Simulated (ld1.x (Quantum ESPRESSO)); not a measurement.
# Zirconium: generating and testing a TM potential, part 2 of 2

Task: generate the file, and judge it by its errors in other configurations, its logarithmic derivatives, its ghosts and its cutoff.

ld1.x (Quantum ESPRESSO) 7.5; PBEsol, scalar-relativistic. Step numbers count through all parts.

## (3) Transferability test

The input, Zr.test.in:

```
 &input
   title='Zr', zed=40., rel=1, dft='PBESOL', iswitch=2,
   config='[Kr] 4d2 5s2 5p0'
 /
 &test
   file_pseudo='Zr.UPF', nconf=8,
   configts(1)='4s2 4p6 4d2 5s2 5p0',
   configts(2)='4s2 4p6 4d2 5s1 5p0',
   configts(3)='4s2 4p6 4d2 5s0 5p0',
   configts(4)='4s2 4p6 4d1 5s0 5p0',
   configts(5)='4s2 4p6 4d1 5s2 5p0',
   configts(6)='4s2 4p6 4d2.5 5s1.5 5p0',
   configts(7)='4s2 4p6 4d3 5s1 5p0',
   configts(8)='4s2 4p6 4d3 5s0 5p0'
 /
```

Started as:

```sh
$ ld1.x < Zr.test.in > Zr.test.out
```

Zr.test.out, the pseudopotential blocks:

```text
     ---------------------- Testing the pseudopotential ----------------------

     Zr
     scalar relativistic calculation

     atomic number is 40.00   valence charge is 12.00
     dft =PBESOL   lsd =0 sic =0 latt =0  beta=0.20 tr2=1.0E-14
     mesh =1225 r(mesh) = 100.59681 xmin = -7.00 dx = 0.01250

     n l     nl             e AE (Ry)        e PS (Ry)    De AE-PS (Ry)
     1 0     4S   1( 2.00)       -4.00241       -4.00241        0.00000
     2 1     4P   1( 6.00)       -2.38349       -2.38351        0.00003
     3 2     4D   1( 2.00)       -0.26544       -0.26545        0.00000
     2 0     5S   1( 2.00)       -0.32814       -0.37311        0.04497  !
     3 1     5P   1( 0.00)       -0.10682       -0.11425        0.00743  !

     eps = 8.2E-16  iter = 23

     Etot =   -7192.968336 Ry,   -3596.484168 Ha,  -97865.319830 eV
     Etotps =  -116.959496 Ry,     -58.479748 Ha,   -1591.315013 eV

     Ekin =      27.721343 Ry,      13.860672 Ha,     377.168092 eV
     Encl =    -182.548507 Ry,     -91.274253 Ha,   -2483.698962 eV
     Ehrt =      74.724133 Ry,      37.362066 Ha,    1016.673617 eV
     Ecxc =     -35.248359 Ry,     -17.624180 Ha,    -479.578359 eV
     (Ecc =     -21.431779 Ry,     -10.715890 Ha,    -291.594212 eV)
     Epseu=      -1.608106 Ry,      -0.804053 Ha,     -21.879400 eV

     ---------------------- End of pseudopotential test ----------------------

     ---------------------- Testing the pseudopotential ----------------------

     Zr
     scalar relativistic calculation

     atomic number is 40.00   valence charge is 12.00
     dft =PBESOL   lsd =0 sic =0 latt =0  beta=0.20 tr2=1.0E-14
     mesh =1225 r(mesh) = 100.59681 xmin = -7.00 dx = 0.01250

     n l     nl             e AE (Ry)        e PS (Ry)    De AE-PS (Ry)
     1 0     4S   1( 2.00)       -4.49426       -4.54410        0.04984  !
     2 1     4P   1( 6.00)       -2.87558       -2.92076        0.04518  !
     3 2     4D   1( 2.00)       -0.73531       -0.77383        0.03852  !
     2 0     5S   1( 1.00)       -0.73321       -0.83014        0.09694  !
     3 1     5P   1( 0.00)       -0.45904       -0.50994        0.05089  !

     eps = 3.8E-15  iter = 23

     Etot =   -7192.441299 Ry,   -3596.220650 Ha,  -97858.149121 eV
     Etotps =  -116.363091 Ry,     -58.181546 Ha,   -1583.200512 eV
     dEtot_ae =       0.527037 Ry
     dEtot_ps =       0.596405 Ry,   Delta E=      -0.069367 Ry

     Ekin =      27.679167 Ry,      13.839583 Ha,     376.594245 eV
     Encl =    -176.281317 Ry,     -88.140659 Ha,   -2398.429509 eV
     Ehrt =      68.658575 Ry,      34.329288 Ha,     934.147502 eV
     Ecxc =     -34.784252 Ry,     -17.392126 Ha,    -473.263856 eV
     (Ecc =     -21.431779 Ry,     -10.715890 Ha,    -291.594212 eV)
     Epseu=      -1.635264 Ry,      -0.817632 Ha,     -22.248894 eV

     ---------------------- End of pseudopotential test ----------------------

     ---------------------- Testing the pseudopotential ----------------------

     Zr
     scalar relativistic calculation

     atomic number is 40.00   valence charge is 12.00
     dft =PBESOL   lsd =0 sic =0 latt =0  beta=0.20 tr2=1.0E-14
     mesh =1225 r(mesh) = 100.59681 xmin = -7.00 dx = 0.01250

     n l     nl             e AE (Ry)        e PS (Ry)    De AE-PS (Ry)
     1 0     4S   1( 2.00)       -5.06608       -5.17662        0.11055  !
     2 1     4P   1( 6.00)       -3.44544       -3.54445        0.09901  !
     3 2     4D   1( 2.00)       -1.26900       -1.35578        0.08678  !
     2 0     5S   1( 0.00)       -1.16888       -1.34124        0.17236  !
     3 1     5P   1( 0.00)       -0.84486       -0.96439        0.11953  !

     eps = 1.9E-15  iter = 21

     Etot =   -7191.492496 Ry,   -3595.746248 Ha,  -97845.240004 eV
     Etotps =  -115.281261 Ry,     -57.640631 Ha,   -1568.481461 eV
     dEtot_ae =       1.475840 Ry
     dEtot_ps =       1.678235 Ry,   Delta E=      -0.202395 Ry

     Ekin =      27.452681 Ry,      13.726341 Ha,     373.512756 eV
     Encl =    -168.978675 Ry,     -84.489338 Ha,   -2299.072002 eV
     Ehrt =      62.175126 Ry,      31.087563 Ha,     845.935681 eV
     Ecxc =     -34.245891 Ry,     -17.122945 Ha,    -465.939082 eV
     (Ecc =     -21.431779 Ry,     -10.715890 Ha,    -291.594212 eV)
     Epseu=      -1.684502 Ry,      -0.842251 Ha,     -22.918813 eV

     ---------------------- End of pseudopotential test ----------------------

     ---------------------- Testing the pseudopotential ----------------------

     Zr
     scalar relativistic calculation

     atomic number is 40.00   valence charge is 12.00
     dft =PBESOL   lsd =0 sic =0 latt =0  beta=0.20 tr2=1.0E-14
     mesh =1225 r(mesh) = 100.59681 xmin = -7.00 dx = 0.01250

     n l     nl             e AE (Ry)        e PS (Ry)    De AE-PS (Ry)
     1 0     4S   1( 2.00)       -5.99017       -6.09428        0.10411  !
     2 1     4P   1( 6.00)       -4.34672       -4.44289        0.09618  !
     3 2     4D   1( 1.00)       -2.06937       -2.15958        0.09021  !
     2 0     5S   1( 0.00)       -1.77036       -1.99450        0.22413  !
     3 1     5P   1( 0.00)       -1.37819       -1.53796        0.15977  !

     eps = 7.1E-15  iter = 13

     Etot =   -7189.832526 Ry,   -3594.916263 Ha,  -97822.654958 eV
     Etotps =  -113.532028 Ry,     -56.766014 Ha,   -1544.681939 eV
     dEtot_ae =       3.135810 Ry
     dEtot_ps =       3.427468 Ry,   Delta E=      -0.291658 Ry

     Ekin =      25.452335 Ry,      12.726167 Ha,     346.296655 eV
     Encl =    -157.333250 Ry,     -78.666625 Ha,   -2140.627923 eV
     Ehrt =      53.529286 Ry,      26.764643 Ha,     728.303037 eV
     Ecxc =     -33.437143 Ry,     -16.718571 Ha,    -454.935502 eV
     (Ecc =     -21.431779 Ry,     -10.715890 Ha,    -291.594212 eV)
     Epseu=      -1.743256 Ry,      -0.871628 Ha,     -23.718206 eV

     ---------------------- End of pseudopotential test ----------------------

     ---------------------- Testing the pseudopotential ----------------------

     Zr
     scalar relativistic calculation

     atomic number is 40.00   valence charge is 12.00
     dft =PBESOL   lsd =0 sic =0 latt =0  beta=0.20 tr2=1.0E-14
     mesh =1225 r(mesh) = 100.59681 xmin = -7.00 dx = 0.01250

     n l     nl             e AE (Ry)        e PS (Ry)    De AE-PS (Ry)
     1 0     4S   1( 2.00)       -4.72336       -4.71184       -0.01151  !
     2 1     4P   1( 6.00)       -3.08986       -3.08464       -0.00522  !
     3 2     4D   1( 1.00)       -0.89009       -0.89366        0.00357
     2 0     5S   1( 2.00)       -0.81473       -0.89375        0.07902  !
     3 1     5P   1( 0.00)       -0.51728       -0.54944        0.03216  !

     eps = 4.8E-15  iter = 16

     Etot =   -7192.403743 Ry,   -3596.201871 Ha,  -97857.638142 eV
     Etotps =  -116.391945 Ry,     -58.195972 Ha,   -1583.593084 eV
     dEtot_ae =       0.564594 Ry
     dEtot_ps =       0.567551 Ry,   Delta E=      -0.002958 Ry

     Ekin =      26.415570 Ry,      13.207785 Ha,     359.402139 eV
     Encl =    -173.478511 Ry,     -86.739255 Ha,   -2360.295382 eV
     Ehrt =      66.947117 Ry,      33.473559 Ha,     910.861930 eV
     Ecxc =     -34.643078 Ry,     -17.321539 Ha,    -471.343091 eV
     (Ecc =     -21.431779 Ry,     -10.715890 Ha,    -291.594212 eV)
     Epseu=      -1.633043 Ry,      -0.816521 Ha,     -22.218680 eV

     ---------------------- End of pseudopotential test ----------------------

     ---------------------- Testing the pseudopotential ----------------------

     Zr
     scalar relativistic calculation

     atomic number is 40.00   valence charge is 12.00
     dft =PBESOL   lsd =0 sic =0 latt =0  beta=0.20 tr2=1.0E-14
     mesh =1225 r(mesh) = 100.59681 xmin = -7.00 dx = 0.01250

     n l     nl             e AE (Ry)        e PS (Ry)    De AE-PS (Ry)
     1 0     4S   1( 2.00)       -3.92032       -3.94116        0.02084  !
     2 1     4P   1( 6.00)       -2.30657       -2.32336        0.01680  !
     3 2     4D   1( 2.50)       -0.21489       -0.22535        0.01046  !
     2 0     5S   1( 1.50)       -0.30472       -0.35386        0.04914  !
     3 1     5P   1( 0.00)       -0.09483       -0.10578        0.01095  !

     eps = 3.9E-16  iter = 23

     Etot =   -7192.930071 Ry,   -3596.465036 Ha,  -97864.799201 eV
     Etotps =  -116.900323 Ry,     -58.450161 Ha,   -1590.509920 eV
     dEtot_ae =       0.038265 Ry
     dEtot_ps =       0.059173 Ry,   Delta E=      -0.020908 Ry

     Ekin =      28.199811 Ry,      14.099906 Ha,     383.677976 eV
     Encl =    -183.572903 Ry,     -91.786451 Ha,   -2497.636582 eV
     Ehrt =      75.374019 Ry,      37.687009 Ha,    1025.515765 eV
     Ecxc =     -35.295625 Ry,     -17.647812 Ha,    -480.221441 eV
     (Ecc =     -21.431779 Ry,     -10.715890 Ha,    -291.594212 eV)
     Epseu=      -1.605625 Ry,      -0.802812 Ha,     -21.845638 eV

     ---------------------- End of pseudopotential test ----------------------

     ---------------------- Testing the pseudopotential ----------------------

     Zr
     scalar relativistic calculation

     atomic number is 40.00   valence charge is 12.00
     dft =PBESOL   lsd =0 sic =0 latt =0  beta=0.20 tr2=1.0E-14
     mesh =1225 r(mesh) = 100.59681 xmin = -7.00 dx = 0.01250

     n l     nl             e AE (Ry)        e PS (Ry)    De AE-PS (Ry)
     1 0     4S   1( 2.00)       -3.84973       -3.88768        0.03795  !
     2 1     4P   1( 6.00)       -2.24031       -2.27068        0.03037  !
     3 2     4D   1( 3.00)       -0.17243       -0.19118        0.01875  !
     2 0     5S   1( 1.00)       -0.28441       -0.33739        0.05299  !
     3 1     5P   1( 0.00)       -0.08488       -0.09890        0.01402  !

     eps = 7.1E-15  iter = 22

     Etot =   -7192.879481 Ry,   -3596.439741 Ha,  -97864.110891 eV
     Etotps =  -116.831513 Ry,     -58.415756 Ha,   -1589.573711 eV
     dEtot_ae =       0.088855 Ry
     dEtot_ps =       0.127983 Ry,   Delta E=      -0.039128 Ry

     Ekin =      28.625924 Ry,      14.312962 Ha,     389.475536 eV
     Encl =    -184.467405 Ry,     -92.233703 Ha,   -2509.806908 eV
     Ehrt =      75.949898 Ry,      37.974949 Ha,    1033.351008 eV
     Ecxc =     -35.337481 Ry,     -17.668740 Ha,    -480.790919 eV
     (Ecc =     -21.431779 Ry,     -10.715890 Ha,    -291.594212 eV)
     Epseu=      -1.602449 Ry,      -0.801224 Ha,     -21.802427 eV

     ---------------------- End of pseudopotential test ----------------------

     ---------------------- Testing the pseudopotential ----------------------

     Zr
     scalar relativistic calculation

     atomic number is 40.00   valence charge is 12.00
     dft =PBESOL   lsd =0 sic =0 latt =0  beta=0.20 tr2=1.0E-14
     mesh =1225 r(mesh) = 100.59681 xmin = -7.00 dx = 0.01250

     n l     nl             e AE (Ry)        e PS (Ry)    De AE-PS (Ry)
     1 0     4S   1( 2.00)       -4.29208       -4.39446        0.10238  !
     2 1     4P   1( 6.00)       -2.68533       -2.77403        0.08870  !
     3 2     4D   1( 3.00)       -0.59860       -0.66849        0.06989  !
     2 0     5S   1( 0.00)       -0.65379       -0.77222        0.11843  !
     3 1     5P   1( 0.00)       -0.40065       -0.47365        0.07300  !

     eps = 8.0E-15  iter = 16

     Etot =   -7192.413667 Ry,   -3596.206834 Ha,  -97857.773173 eV
     Etotps =  -116.282263 Ry,     -58.141131 Ha,   -1582.100784 eV
     dEtot_ae =       0.554669 Ry
     dEtot_ps =       0.677233 Ry,   Delta E=      -0.122564 Ry

     Ekin =      28.744125 Ry,      14.372063 Ha,     391.083748 eV
     Encl =    -178.713201 Ry,     -89.356600 Ha,   -2431.516965 eV
     Ehrt =      70.236921 Ry,      35.118461 Ha,     955.621993 eV
     Ecxc =     -34.921934 Ry,     -17.460967 Ha,    -475.137124 eV
     (Ecc =     -21.431779 Ry,     -10.715890 Ha,    -291.594212 eV)
     Epseu=      -1.628174 Ry,      -0.814087 Ha,     -22.152437 eV

     ---------------------- End of pseudopotential test ----------------------
```

Excitation and ionisation energies from 4s2 4p6 4d2 5s2 5p0, with the error of the potential. The frozen-core shift comes from a second all-electron run, not shown, with the core orbitals held at their reference shape; it is that run's ΔE less the relaxed one.

```tsv
valence configuration	charge	ΔE all-electron (eV)	error AE − PS (meV)	frozen-core shift (meV)
4s2 4p6 4d2 5s1 5p0	+1	7.171	-944	+0.9
4s2 4p6 4d2 5s0 5p0	+2	20.080	-2754	+2.3
4s2 4p6 4d1 5s0 5p0	+3	42.665	-3968	+1.7
4s2 4p6 4d1 5s2 5p0	+1	7.682	-40	-2.1
4s2 4p6 4d2.5 5s1.5 5p0	0	0.521	-284	+1.3
4s2 4p6 4d3 5s1 5p0	0	1.209	-532	+2.4
4s2 4p6 4d3 5s0 5p0	+1	7.547	-1668	+3.8
```

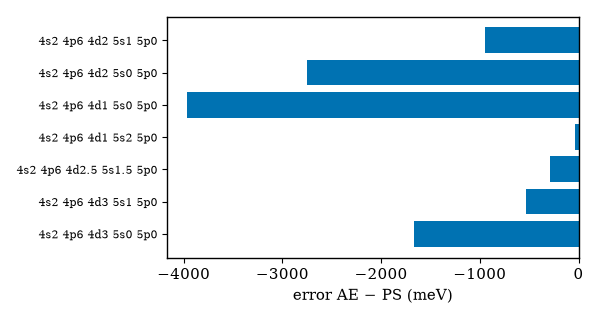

Error of the potential in each test configuration.

## (4) Does it scatter like the atom?

Taken from the files of the generation run. The phase is arctan(r·u′/u) with u = r·R, unwrapped, with energies in Ry. A pole is an energy at which the radial function vanishes at the test radius. The pseudo phase is shifted by a multiple of π to meet the all-electron one at the reference energy. Levels narrower than the energy grid can be missing from the poles. The last column is the largest difference on the grid between −1 and +1 Ry.

| channel | radius (bohr) | reference (Ry) | poles AE | poles PS | window around the reference with phases within 0.05 rad (Ry) | largest difference near zero (rad) |
| --- | --- | --- | --- | --- | --- | --- |
| s | 3.06 | -4.00 | -3.98, 1.60 | -3.98, 1.09 | below -0.9 | 0.425 |
| p | 3.06 | -2.38 | -2.33, 2.58 | -2.33, 2.21 | below -0.2 | 0.247 |
| d | 3.06 | -0.27 | 0.12, 4.45 | 0.11, 3.92 | below 1.0 | 0.025 |

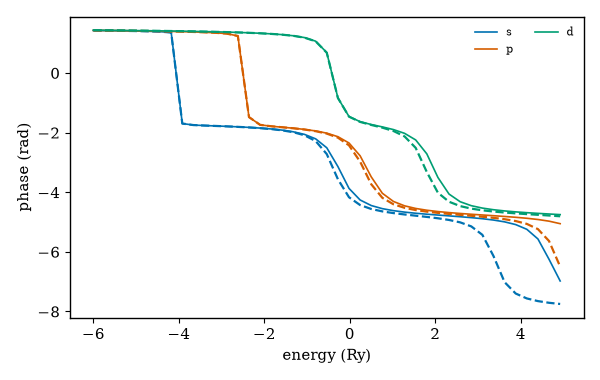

All-electron (solid) and pseudo (dashed) phases against energy.

## (5) Plane-wave convergence, by spherical Bessel functions

This step uses the generator's waves and projectors in a separate script. Basis: spherical Bessel functions vanishing at 20 bohr, q² up to the cutoff; potential fixed at the reference.

All-electron valence levels (Ry): 4p -2.3835, 5p -0.1068, 4d -0.2654, 4s -4.0024, 5s -0.3281. The lowest levels of each channel (Ry) by cutoff; the last column sums, over occupied levels, occupation times the distance from the level at 400 Ry. A positive value at high cutoff is not a bound level.

```csv
cutoff (Ry),p #1,p #2,d #1,s #1,s #2,f #1,Σ f·Δε (mRy)
8,-2.0873,-0.0818,-0.1153,-3.8951,-0.3596,0.1024,2318.8
15,-2.3365,-0.1080,-0.2368,-3.9363,-0.3664,0.1024,484.9
21,-2.3392,-0.1097,-0.2636,-3.9877,-0.3695,0.1024,305.9
35,-2.3706,-0.1116,-0.2654,-3.9978,-0.3728,0.1024,87.6
50,-2.3818,-0.1138,-0.2654,-4.0016,-0.3729,0.1024,12.2
55,-2.3822,-0.1139,-0.2654,-4.0021,-0.3730,0.1024,8.8
70,-2.3824,-0.1140,-0.2654,-4.0023,-0.3731,0.1024,7.1
90,-2.3832,-0.1142,-0.2654,-4.0024,-0.3731,0.1024,2.1
100,-2.3834,-0.1142,-0.2654,-4.0024,-0.3731,0.1024,0.6
120,-2.3835,-0.1142,-0.2654,-4.0024,-0.3731,0.1024,0.2
400,-2.3835,-0.1142,-0.2654,-4.0024,-0.3731,0.1024,0.0
```

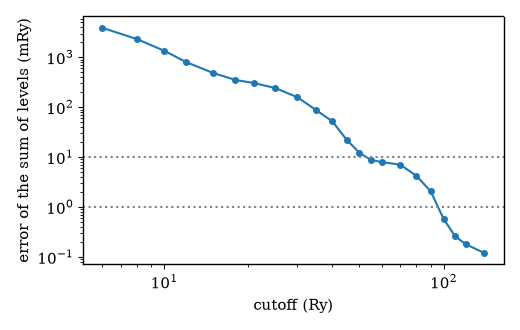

Occupation-weighted error of the valence levels against the cutoff; the dotted lines mark 10 and 1 mRy.

The sum stays within 10 mRy from 55 Ry and within 1 mRy from 100 Ry. The sum leaves out empty levels, which can need more. Ghost test: no level below the all-electron spectrum of its channel (p, d, s, f tested).

## (6) Outcome

What follows sums up all 2 parts.

| quantity | value |
| --- | --- |
| cutoffs for 10 and 1 mRy, occupied levels | 55 Ry and 100 Ry |
| bound ghosts | none found |
| largest miss of a reference level | 612 meV (5s) |
| largest test error (AE − PS) | -3968 meV, for 4s2 4p6 4d1 5s0 5p0 |
| largest phase difference near zero energy, channels read | 0.425 rad |

**Reading.** Already in the reference configuration the 5s level is off by 612 meV; it has no partial wave or projector of its own. By total energies transferability is poor: the largest error is 3968 meV on 42.7 eV, for 4s2 4p6 4d1 5s0 5p0. Freezing the core alone would shift it much less, so the error comes from the pseudisation. By its cutoff, 55 Ry for the looser tolerance, it is of middling hardness. The slowest occupied level is 4p: taken alone it needs 80 Ry to come within 1 mRy, against 50 Ry for 4s. It is free of bound ghosts as far as tested. Near zero energy the largest phase difference among the channels read is 0.42 rad, in the s channel. In the s channel the atom's pole at 1.60 Ry sits lower, at 1.09 Ry, in the pseudo curve. These are tests on the free atom; a crystal test is still owed.

The calculation behind this needed 2.8 s (wall time) on one thread (processor not recorded).
